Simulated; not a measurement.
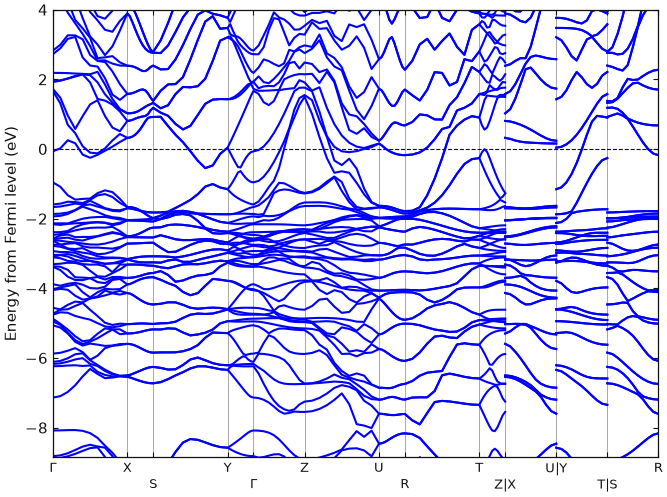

Band structure. Energies are counted from the Fermi level.

Calculation on Si3Ni2Pt, space group Pmmn (No. 59), 12 atoms in the cell; a = 3.32 Å, b = 9.57 Å, c = 4.84 Å, α = 90.00°, β = 90.00°, γ = 90.00°.

Computed with an electronic-structure code: DFT PBE, scalar-relativistic, plane waves, PAW, no spin polarisation, 12×4×8 k mesh, 420 eV cutoff, Gaussian smearing of 0.1 eV.

### Metal, semiconductor or insulator?

A metal: bands cross the Fermi level along this path.

### Which levels at Γ lie nearest to the Fermi level?

At Γ the nearest levels lie 0.07 eV below and 1.67 eV above the Fermi level.

The run has no spin polarisation, so a magnetic state may lie lower. The structure is an invented one, so it need not be a known or stable phase. Spin-orbit coupling is left out, which matters for Pt.

Cost: the PBE single point behind this (12 atoms in its input) took 1.9 min (wall time) on 4 threads of Intel Xeon at 2.5 GHz (Skylake/Cascade Lake), with a peak memory of 1.8 GiB. The host was shared, so the time is rough. The program was a development build.
